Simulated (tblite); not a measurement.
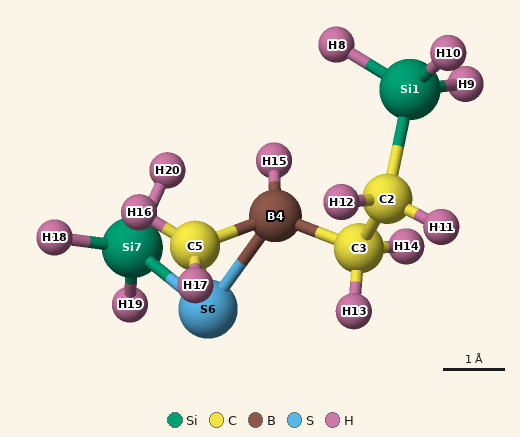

The structure (ball-and-stick view, seen at a tilt; atoms are numbered from 1 in the order of the input).

# Frequency calculation, with input and output: C$_{3}$H$_{13}$BSSi$_{2}$

C$_{3}$H$_{13}$BSSi$_{2}$, computed with GFN2-xTB harmonic vibrations, gas phase (tblite 0.8.0).

It belongs to a series of runs on one base structure; here: H on C replaced by CH2SiH3.

**Input file**
```
{"job": {"kind": "ir", "xc": "GFN2-xTB", "basis": "xTB"}, "charge": 0, "multiplicity": 1}
Si    -2.886480     0.817978     0.429487
C     -2.178746    -0.678562    -0.496478
C     -0.832816    -1.182320     0.051131
B      0.317162    -0.086715    -0.105875
C      1.106480     0.011118    -1.447817
S      2.202646    -0.981928    -0.345016
Si     3.585799     0.524575     0.375094
H     -2.091425     2.023039     0.184584
H     -2.931890     0.545365     1.868706
H     -4.253740     1.057921    -0.047059
H     -2.903920    -1.496451    -0.454896
H     -2.058848    -0.428325    -1.553290
H     -0.572114    -2.102777    -0.482987
H     -0.974497    -1.464290     1.098259
H      0.428222     0.779498     0.682797
H      1.613005     0.912094    -1.777639
H      0.836255    -0.612574    -2.293112
H      4.083985     1.204191    -0.816789
H      4.598615    -0.280133     1.036923
H      2.907158     1.448976     1.271546
```

The first line tells a small driver script what to run in tblite; the rest is the geometry in Å.

Machine: 1 CPU thread, shared host.

Command:
```bash
OMP_NUM_THREADS=1 python <driver script> task.json out
```

**What the program printed**
```
mode    cm-1     km/mol
  1      25.3      0.86
  2      28.3      0.81
  3      56.2      0.13
  4      90.1      0.60
  5     108.2      1.31
  6     146.6     12.09
  7     154.2      2.67
  8     206.7      1.97
  9     265.6     34.49
 10     336.3     13.15
 11     401.1     32.15
 12     482.6     61.72
 13     501.3     34.04
 14     532.0     41.97
 15     553.0     50.63
 16     560.5     67.07
 17     652.8      4.67
 18     705.5      3.88
 19     729.5    123.09
 20     740.6     47.97
 21     749.7     75.56
 22     762.2    377.84
 23     765.1    170.79
 24     787.2    232.07
 25     792.9    340.44
 26     802.3    375.54
 27     823.9     17.58
 28     857.5     48.80
 29     955.7      6.25
 30     983.2      8.29
 31    1013.9     16.03
 32    1061.5     15.70
 33    1073.1      4.64
 34    1089.6     18.51
 35    1165.0     17.51
 36    1200.1     90.05
 37    1296.4      0.47
 38    1319.5     12.94
 39    1444.0      5.87
 40    1483.4      0.80
 41    1516.3      0.57
 42    2227.1    455.02
 43    2245.4    325.00
 44    2256.0    202.09
 45    2300.8    212.49
 46    2336.6    154.02
 47    2364.0    188.87
 48    2579.6    125.69
 49    2927.3     72.45
 50    2936.2     55.22
 51    2960.2     44.97
 52    2963.5     57.55
 53    3020.3     28.35
 54    3039.4     14.36
```

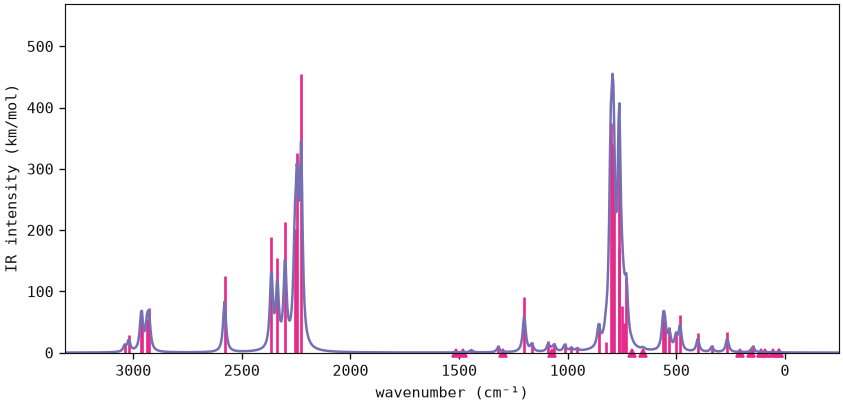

Harmonic infrared spectrum, unscaled: sticks (degenerate modes added up, dark ones marked on the axis) with a Lorentzian envelope of 16 cm⁻¹ full width, scaled to the tallest stick. 54 modes from 25 to 3039 cm⁻¹, none imaginary. The strongest line is at 2227 cm⁻¹ (455 km/mol).

**Key numbers**

- outcome: converged
- total energy: −571.3715 eV
- zero-point energy: 90.6000 kcal/mol
- wall time: 4 s
- peak memory: 0.18 GiB

Hardware used: one thread of Intel Xeon at 2.5 GHz. The machine was shared with other jobs.
